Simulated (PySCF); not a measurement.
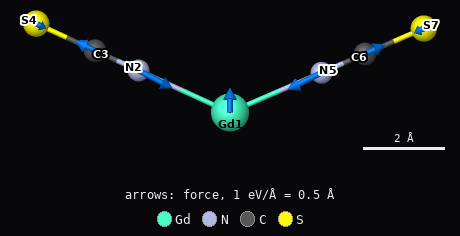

Starting geometry of GdC$_{2}$N$_{2}$S$_{2}$ with the computed forces as blue arrows. The picture is a ball-and-stick view, seen face on.

Computed with RKS PBE0, Gd lcecp-0-SVP with ECP54, N def2-SVP, C def2-SVP, S def2-SVP; non-relativistic Hamiltonian with scalar-relativistic core potentials; density fitting (PySCF). Settings: symmetry kept (C2v).

Question: Is this structure relaxed? If not, where do the atoms go?

Answer: It isn't relaxed: the largest force vector, on N atoms, is 1.92 eV/Å. The final displacements follow the starting forces only in part (cosine between the two patterns 0.47). Over 4 geometry steps the energy falls by 6.29 kcal/mol. Largest force component: 1.7 eV/Å at the start, 0.014 eV/Å at the end. The largest move after the best rigid fit is that of Gd1, 0.16 Å. Largest moves by element: Gd 0.16 Å, S 0.11 Å, N 0.11 Å, C 0.10 Å. Some distances before and after: Gd1–N2 2.504 → 2.340 Å, C3–S4 1.610 → 1.592 Å, N2–C3 1.190 → 1.199 Å. Among the angles between lasting bonds that change: N2–Gd1–N5 131.8° → 136.7°.

Timing: the PySCF run behind this (7 atoms in its input) took 48 s of wall time on 2 threads of AMD EPYC 7R43 (Zen 3). The host was shared with other jobs, which can slow a run.
